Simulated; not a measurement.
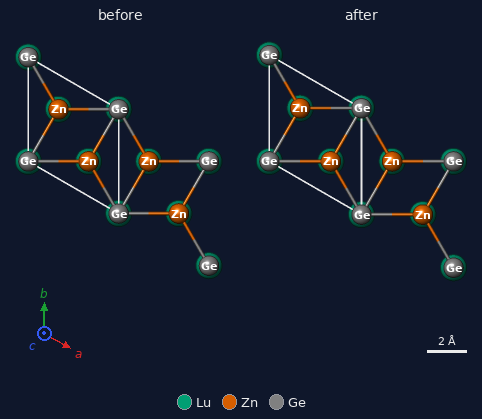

The structure of crystalline Lu3Zn2Ge (a generated structure, set up in P6/mmm) (coarse preliminary run) before (left) and after (right) a relaxation, at one scale.

The picture is a ball-and-stick view of the cell of the calculation, repeated 2 × 1 × 1 with one cell outlined, seen along the c axis.

Level of theory: DFT PBE, scalar-relativistic, plane waves, PAW.

Input
```yaml
crystal:
  lattice:
    - [5.4179809796, 0.0, 0.0]
    - [-2.7089904898, 4.6921091656, 0.0]
    - [0.0, 0.0, 5.8534181087]
  atoms:
    - { symbol: Lu, position: [0.0, 0.0, 0.5] }
    - { symbol: Lu, position: [0.3333333333, 0.6666666667, 0.5] }
    - { symbol: Lu, position: [0.6666666667, 0.3333333333, 0.5] }
    - { symbol: Zn, position: [0.3333333333, 0.6666666667, 0.0] }
    - { symbol: Zn, position: [0.6666666667, 0.3333333333, 0.0] }
    - { symbol: Ge, position: [0.0, 0.0, 0.0] }
basis:
  ecutwfc: 420
kpoints:
  mp_grid: { grid: [6, 6, 4] }
hamiltonian:
  xc: pbe
scf:
  occupations: { method: gaussian, width: 0.1 }
  lower_state_search: "off"
output:
  forces: true
  stress: true
  eigenvalues: true
relax:
  adjacent_minimum: "off"
  f_tol: 0.04
  max_steps: 70
  cell: { stress_tol: 0.4 }
```

Launched with:
```bash
dft run input.yaml --threads 1 --pin off --max-ram 2560MiB --backend cpu --events-out ev --progress --plain --runs-dir out
```

Summarise the run.

The energy falls by 46.0 meV per cell of the calculation in 1 accepted move (2 points after the start). All forces vanish by symmetry, so only the cell relaxes. Pressure: 1.12 GPa at the start and 0.36 GPa at the end. At 1 point the geometry stayed and the basis and grid were re-selected for the new cell (energy shift of 1.5 meV per cell of the calculation at most each time). No atom moves by more than 0.005 Å relative to the cell. Cell: a = b 5.418 → 5.526 Å (+2.0 %), c 5.853 → 5.811 Å (−0.7 %). Volume +3.3 %. Among the contacts that change: Lu1–Lu2 3.128 → 3.190 Å, Zn4–Ge6 3.128 → 3.190 Å, Lu2–Zn4 2.927 → 2.906 Å, Lu1–Ge6 2.927 → 2.906 Å. The space group stays P6/mmm (No. 191).

The PBE cell relaxation behind this (6 atoms in its input) took 61 s on one thread of Arm Neoverse V2, with a peak memory of 0.53 GiB. The host was shared, and the program was a development build.
